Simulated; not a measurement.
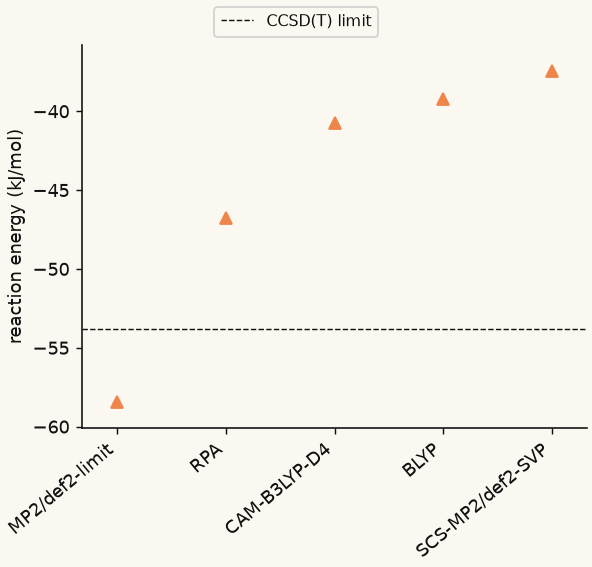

Electronic reaction energy of C₃H₅FO (FC1CCO1) + H₂ ([H][H]) → C₃H₆O (C1COC1) + HF (F) (SMILES in brackets) at several levels (functionals in def2-TZVPP unless a basis is named), isolated molecules at PBE0-D4 triple-zeta geometries, minima by their frequencies, no zero-point or thermal terms. The line is frozen-core CCSD(T) at the basis limit (MP2 extrapolated from triple and quadruple zeta, plus CCSD(T) less MP2 in a smaller set). RPA holds a correlation term that converges slowly with the basis, so part of the distance to the limit is basis error. No dispersion term is added to BLYP. The distance of SCS-MP2/def2-SVP to the limit includes basis error.

What range do the values span, the line included?

Answer. From −58.4 kJ/mol (MP2/def2-limit) to −37.5 kJ/mol (SCS-MP2/def2-SVP).

Give the values.

Answer.
```tsv
level	kJ/mol	less CCSD(T) limit
MP2/def2-limit	−58.4	−4.6
RPA	−46.8	7.0
CAM-B3LYP-D4	−40.7	13.1
BLYP	−39.2	14.5
SCS-MP2/def2-SVP	−37.5	16.3
CCSD(T) limit	−53.8	0.0
```
